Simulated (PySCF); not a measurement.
## Mending a NMR shielding calculation on C₇H₁₁N

System: C₇H₁₁N.
Method of the first run: GIAO PBE0/pcSseg-1 NMR shielding, non-relativistic, gas phase (PySCF 2.14.0).

Some settings of this run were made unusual or wrong on purpose. The geometry comes from this level: GFN2-xTB. Text and figures count atoms from 1; the logs count them from 0 in places.

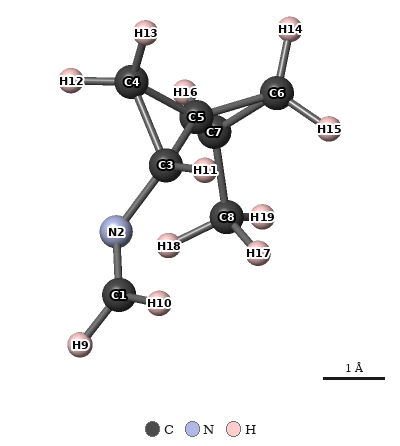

The structure (ball-and-stick view, seen at a tilt; atoms are numbered from 1 in the order of the input).

### Input file, the first run
```
{"job": {"kind": "nmr", "xc": "PBE0", "basis": "pcSseg-1", "pop": false, "grid": 0, "scf": {"guess": "random", "max_cycle": 86}}, "charge": 0, "multiplicity": 1}
C      2.213369     0.326489    -1.633687
N      1.277550    -0.326908    -1.114297
C      1.178467    -0.458544     0.275165
C      0.557940    -1.754412     0.789746
C     -0.193559    -0.491390     0.859156
C     -0.942171     0.294218     1.866702
C     -1.530668     0.026292     0.496106
C     -1.661912     1.151232    -0.499431
H      2.247036     0.407586    -2.709255
H      3.008825     0.827281    -1.068845
H      1.976495    -0.008080     0.875625
H      0.269767    -2.478040     0.042000
H      0.967965    -2.178443     1.695256
H     -1.354613    -0.224561     2.720656
H     -0.609546     1.298644     2.087175
H     -2.336396    -0.698099     0.447926
H     -0.844598     1.858580    -0.382961
H     -1.629671     0.759064    -1.513701
H     -2.604085     1.678340    -0.358113
```

The first line tells a small driver script what to run in PySCF; the rest is the geometry in Å.

Launched with:
```bash
OMP_NUM_THREADS=1 python <driver script> task.json out
```

Hardware: 1 CPU thread, shared host.

### Output (the first run)
```
start from random orthonormal orbitals
final grid: 15488 points
cycle   1  E = -260.2863058999  dE = -2.139e+02  |g| = 1.565e+01  |ddm| = 3.659e+02
cycle   2  E = -192.3992991738  dE =  6.789e+01  |g| = 1.348e+01  |ddm| = 7.251e+01
cycle   3  E = -264.4569985384  dE = -7.206e+01  |g| = 1.128e+01  |ddm| = 8.665e+01
cycle   4  E = -296.6691430469  dE = -3.221e+01  |g| = 9.442e+00  |ddm| = 5.271e+01
cycle   5  E = -306.2188332855  dE = -9.550e+00  |g| = 6.576e+00  |ddm| = 2.750e+01
cycle   6  E = -303.6587572513  dE =  2.560e+00  |g| = 6.850e+00  |ddm| = 3.403e+01
cycle   7  E = -326.4743150377  dE = -2.282e+01  |g| = 2.026e+00  |ddm| = 2.226e+01
cycle   8  E = -327.3497455037  dE = -8.754e-01  |g| = 9.092e-01  |ddm| = 3.369e+00
cycle   9  E = -327.4997600511  dE = -1.500e-01  |g| = 4.417e-01  |ddm| = 9.991e-01
cycle  10  E = -327.5380149159  dE = -3.825e-02  |g| = 1.286e-01  |ddm| = 4.631e-01
cycle  11  E = -327.5427103530  dE = -4.695e-03  |g| = 3.437e-02  |ddm| = 1.771e-01
cycle  12  E = -327.5430203427  dE = -3.100e-04  |g| = 2.078e-02  |ddm| = 6.896e-02
cycle  13  E = -327.5431081056  dE = -8.776e-05  |g| = 6.248e-03  |ddm| = 2.012e-02
cycle  14  E = -327.5431165283  dE = -8.423e-06  |g| = 1.515e-03  |ddm| = 6.149e-03
cycle  15  E = -327.5431170333  dE = -5.050e-07  |g| = 4.213e-04  |ddm| = 1.726e-03
cycle  16  E = -327.5431170756  dE = -4.226e-08  |g| = 1.333e-04  |ddm| = 6.134e-04
cycle  17  E = -327.5431170794  dE = -3.860e-09  |g| = 4.079e-05  |ddm| = 1.674e-04
cycle  18  E = -327.5431170798  dE = -3.959e-10  |g| = 7.270e-06  |ddm| = 4.706e-05
converged SCF energy = -327.5431170798

GIAO shielding tensors (ppm)
atom      isotropic    diamagn.    paramagn.     s11        s22        s33       span
  0 C       35.494     253.688    -218.194    -68.161     52.967    121.678    189.839
  1 N     -148.984     327.528    -476.512   -511.083   -180.651    244.783    755.866
  2 C      132.720     248.803    -116.084     92.944    109.362    195.854    102.910
  3 C      164.328     253.260     -88.932    139.836    163.712    189.435     49.599
  4 C      159.719     252.210     -92.491     99.596    182.839    196.722     97.126
  5 C      170.494     254.005     -83.511    145.492    163.853    202.137     56.645
  6 C      168.537     249.726     -81.189    139.572    162.624    203.415     63.842
  7 C      167.374     246.268     -78.894    151.852    164.064    186.206     34.355
  8 H       24.600      29.750      -5.150     22.953     23.174     27.671      4.718
  9 H       23.811      30.241      -6.430     20.101     23.991     27.341      7.240
 10 H       28.609      32.309      -3.699     24.087     27.267     34.474     10.387
 11 H       30.162      31.614      -1.452     24.063     28.047     38.376     14.313
 12 H       30.273      31.390      -1.116     24.818     27.074     38.928     14.110
 13 H       30.791      31.282      -0.491     25.013     27.272     40.088     15.076
 14 H       31.230      32.359      -1.129     25.490     28.971     39.229     13.739
 15 H       30.277      31.143      -0.866     23.483     28.352     38.996     15.513
 16 H       31.539      31.611      -0.072     27.060     30.376     37.181     10.121
 17 H       30.044      30.480      -0.436     25.053     28.135     36.945     11.892
 18 H       30.191      28.222       1.969     25.356     27.376     37.841     12.485
```

What went wrong, and how is the input to be mended?

Answer. Some settings of this run were drawn to be unusual or wrong; see grid = 0. It converged; results that depend on the unusual settings are not reference values.

A run of the same system that converges differs from this input as follows (lines with − go, lines with + come):
```diff
-"pop": false
-"grid": 0
-"scf": {"guess": "random"
-"max_cycle": 86}
```

### Output (the second run)
```
coarse grid: 15488 points
cycle   1  E = -327.4938167199  dE =  1.316e+00  |g| = 4.142e-01  |ddm| = 3.903e+00
cycle   2  E = -327.4676330439  dE =  2.618e-02  |g| = 5.486e-01  |ddm| = 9.964e-01
cycle   3  E = -327.5398258019  dE = -7.219e-02  |g| = 1.221e-01  |ddm| = 6.056e-01
cycle   4  E = -327.5427868714  dE = -2.961e-03  |g| = 3.812e-02  |ddm| = 1.088e-01
cycle   5  E = -327.5430930003  dE = -3.061e-04  |g| = 9.911e-03  |ddm| = 3.962e-02
cycle   6  E = -327.5431156481  dE = -2.265e-05  |g| = 2.482e-03  |ddm| = 1.213e-02
cycle   7  E = -327.5431170279  dE = -1.380e-06  |g| = 4.605e-04  |ddm| = 2.599e-03
final grid: 148544 points
cycle   8  E = -327.5898726762  dE = -4.909e-05  |g| = 8.574e-03  |ddm| = 3.731e-02
cycle   9  E = -327.5898642814  dE =  8.395e-06  |g| = 1.046e-02  |ddm| = 1.877e-02
cycle  10  E = -327.5898912420  dE = -2.696e-05  |g| = 2.273e-03  |ddm| = 1.136e-02
cycle  11  E = -327.5898923945  dE = -1.152e-06  |g| = 3.015e-04  |ddm| = 1.867e-03
cycle  12  E = -327.5898924092  dE = -1.477e-08  |g| = 1.435e-04  |ddm| = 3.690e-04
cycle  13  E = -327.5898924141  dE = -4.817e-09  |g| = 2.374e-05  |ddm| = 1.554e-04
cycle  14  E = -327.5898924142  dE = -1.176e-10  |g| = 6.512e-06  |ddm| = 3.154e-05
converged SCF energy = -327.5898924142

GIAO shielding tensors (ppm)
atom      isotropic    diamagn.    paramagn.     s11        s22        s33       span
  0 C       35.433     253.617    -218.184    -68.480     53.262    121.516    189.996
  1 N     -148.635     327.332    -475.967   -510.422   -180.122    244.640    755.062
  2 C      132.714     248.767    -116.053     93.096    109.328    195.719    102.623
  3 C      164.245     253.104     -88.859    139.795    163.717    189.224     49.429
  4 C      159.636     252.108     -92.472     99.728    182.687    196.492     96.764
  5 C      170.186     253.749     -83.563    145.237    163.592    201.730     56.492
  6 C      168.402     249.539     -81.137    139.484    162.672    203.050     63.567
  7 C      167.281     246.180     -78.899    151.828    163.948    186.067     34.239
  8 H       24.635      29.793      -5.158     22.997     23.207     27.701      4.704
  9 H       23.847      30.275      -6.429     20.135     24.024     27.380      7.245
 10 H       28.649      32.343      -3.694     24.124     27.306     34.517     10.392
 11 H       30.196      31.652      -1.455     24.092     28.083     38.414     14.322
 12 H       30.298      31.442      -1.144     24.849     27.096     38.949     14.100
 13 H       30.819      31.341      -0.522     25.048     27.307     40.101     15.053
 14 H       31.264      32.360      -1.096     25.523     29.014     39.255     13.731
 15 H       30.308      31.195      -0.888     23.513     28.383     39.027     15.514
 16 H       31.564      31.607      -0.043     27.086     30.397     37.210     10.124
 17 H       30.071      30.490      -0.419     25.082     28.158     36.975     11.893
 18 H       30.216      28.266       1.950     25.381     27.392     37.875     12.494
```

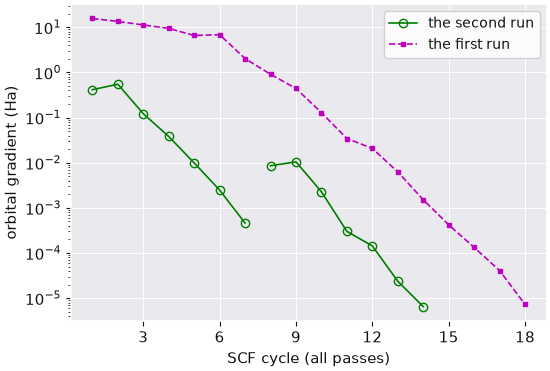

Convergence of the two runs: orbital gradient against the SCF cycle. A break in a curve parts two SCF passes (coarse and final grid). The second run takes 14 cycles in all, and the first run takes 18.

### The two runs side by side

| quantity | the first run | the second run |
| --- | --- | --- |
| outcome | converged | converged |
| total energy (hartree) | −327.543117 | −327.589892 |
| HOMO (eV) | −7.16 | −7.17 |
| LUMO (eV) | −0.14 | −0.14 |
| dipole moment (D) | 1.10 | 1.10 |
| shielding of C1 (ppm) | 35.5 | 35.4 |
| shielding of N2 (ppm) | −149.0 | −148.6 |
| shielding of C4 (ppm) | 164.3 | 164.2 |
| shielding of C5 (ppm) | 159.7 | 159.6 |
| shielding of C6 (ppm) | 170.5 | 170.2 |
| shielding of C7 (ppm) | 168.5 | 168.4 |
| shielding of C8 (ppm) | 167.4 | 167.3 |
| SCF iterations | 18 | 14 |
| basis functions | 191 | 191 |
| wall time (shared host) | 16 s | 34 s |

The energy of the second run is 29.4 kcal/mol lower, which comes mainly from the change of cutoff or grids; a solver setting shouldn't move a converged energy. Of all shieldings, the largest change is that of N2, by +0.3 ppm. This is the error of the numerical integration: a lower energy isn't a better one, and neither grid is shown to be converged. The SCF takes 14 iterations against 18.

Hardware for the timed runs behind this: one thread of Arm Neoverse V2. The machines were shared with other jobs.
